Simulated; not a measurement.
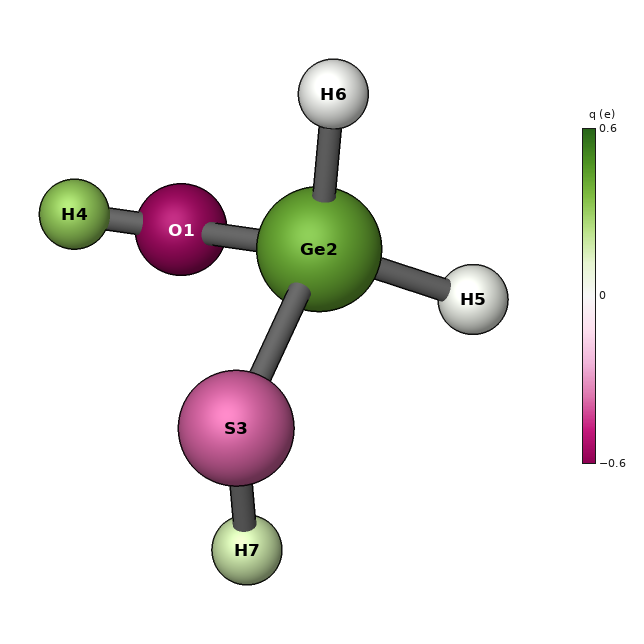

Atoms are coloured by their Mulliken charges. The computed structure is the end point of a PBE0-D4/def2-TZVP optimisation. No frequency run is at hand to confirm it as a minimum. Level of theory: RKS PBE0-D4/def2-TZVP.

> Which atom carries the highest charge (most positive or least negative)?

Ge2 (0.41 e).

> And the lowest?

O1 (−0.56 e).

Give the Mulliken charges atom by atom.

| atom | value (e) |
| --- | --- |
| O1 | −0.56 |
| Ge2 | 0.41 |
| S3 | −0.38 |
| H4 | 0.32 |
| H5 | 0.02 |
| H6 | 0.01 |
| H7 | 0.18 |

Mulliken values depend strongly on the basis set and can even reverse the polarity of a bond.

Time and hardware: the PBE0-D4/def2-TZVP relaxation behind this (7 atoms in its input) took 1.9 min (wall time) on 2 threads of Arm Neoverse V1. The host was shared with other jobs. The program was a development build.
